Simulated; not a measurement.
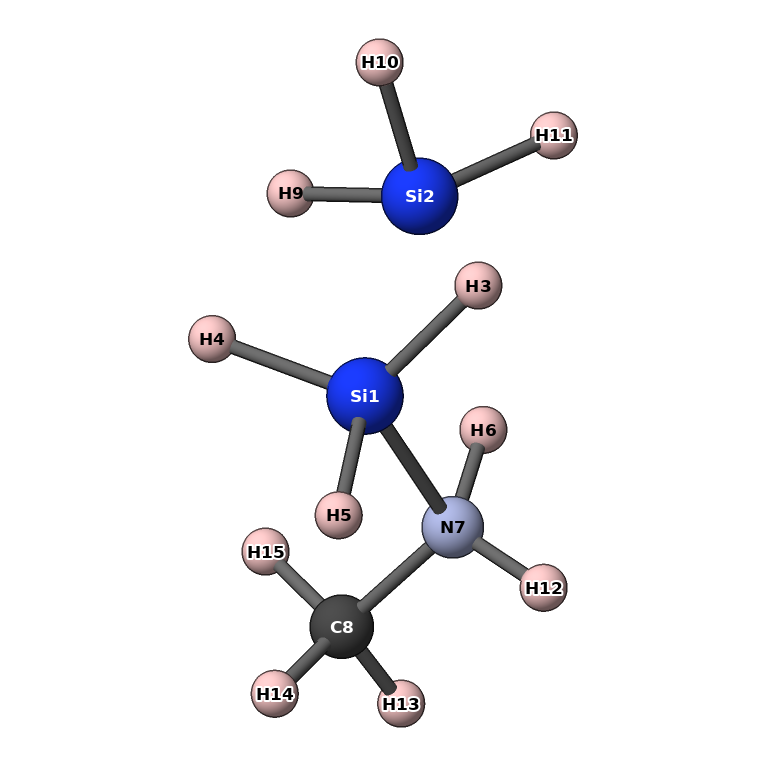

The questions are on Mulliken charges. Computed geometry: PBE0-D4/def2-TZVP saddle-point search. Level of theory: RKS PBE0-D4/def2-TZVP.

Question: Which atom carries the highest charge (most positive or least negative)?

Answer: H6, H12 (0.23 e).

Question: And the lowest?

Answer: Si2 (−0.37 e).

List the Mulliken charges.

```csv
atom,value (e)
Si1,0.06
Si2,−0.37
H3,0.04
H4,0.05
H5,−0.04
H6,0.23
N7,−0.20
C8,−0.32
H9,−0.06
H10,−0.05
H11,−0.05
H12,0.23
H13,0.15
H14,0.16
H15,0.17
```

Mulliken values depend strongly on the basis set and can even reverse the polarity of a bond.

A run of the PBE0-D4/def2-TZVP vibrational analysis behind this (15 atoms in its input) took 2.1 min (wall time) on 8 threads of Arm Neoverse V1. The host was shared, and the program was a development build.
